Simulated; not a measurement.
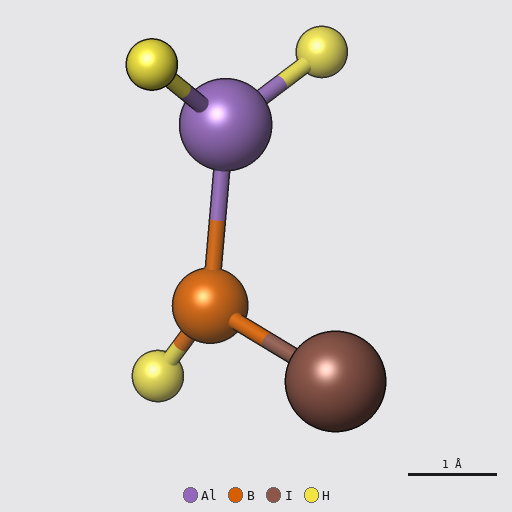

Ball-and-stick drawing of a structure. Every bond is drawn as one stick, whatever its order.

Computed geometry: PBE0-D4/def2-TZVP optimisation. No frequency run is at hand to confirm it as a minimum.

Identify the structure.

The molecule is AlBH₃I. This geometry has Cs symmetry. Coordination: 1 Al trigonal planar; 1 B trigonal planar.

More results for the same structure follow; atom numbers are the same in all pictures, views and colours differ.

**Dipole moment**

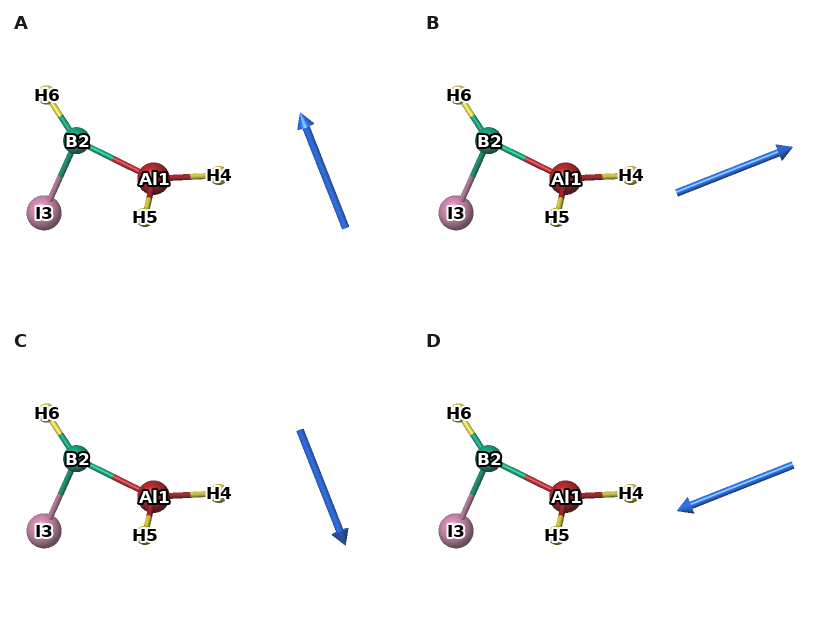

The same molecule four times, each with an arrow. No frequency run is at hand to confirm it as a minimum. Method: RKS PBE0-D4/def2-TZVP, core potentials on I.

Question: Which arrow points along the dipole moment, from the negative to the positive end?

Answer: A. The dipole moment is 0.81 D; it points from the side of H4, H5 to the side of H6 (the outermost atoms at the two ends).

**Electronic properties**

No frequency run is at hand to confirm it as a minimum. Level of theory: RKS PBE0-D4/def2-TZVPP, core potentials on I.

What does the calculation give?

- HOMO energy (Kohn–Sham orbital): −7.13 eV
- LUMO energy (Kohn–Sham orbital): −2.54 eV
- HOMO–LUMO gap: 4.59 eV

**Charges**

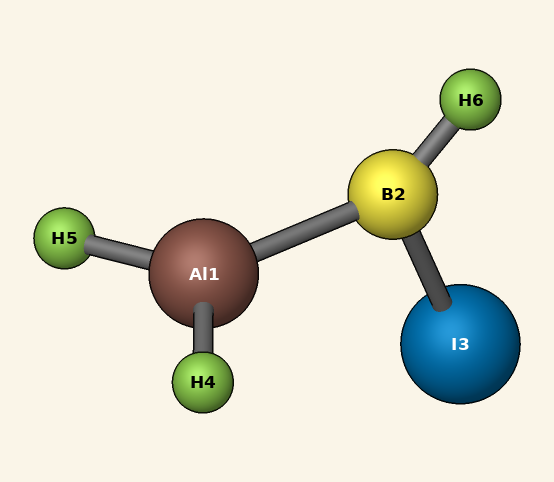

The questions are on Mulliken charges. No frequency run is at hand to confirm it as a minimum. Method: RKS PBE0-D4/def2-TZVP, core potentials on I.

Question: Which atom carries the highest charge (most positive or least negative)?

Answer: Al1 (0.24 e).

Question: And the lowest?

Answer: B2 (−0.11 e).

List the Mulliken charges.

| atom | value (e) |
| --- | --- |
| Al1 | 0.24 |
| B2 | −0.11 |
| I3 | −0.02 |
| H4 | −0.09 |
| H5 | −0.09 |
| H6 | 0.07 |

Mulliken values depend strongly on the basis set and can even reverse the polarity of a bond.

Wall-clock times with 6 atoms in the input: PBE0-D4/def2-TZVPP, 1.6 s; PBE0-D4/def2-TZVP, 8 s. They ran on 2 threads of Intel Xeon 6975P-C. Launch command: `dft run in.yaml --threads 2 --pin off --events-out ev --progress --plain --max-ram 4352MiB`. Each time covers all that its run computed. The hosts were shared, and the program was a development build.
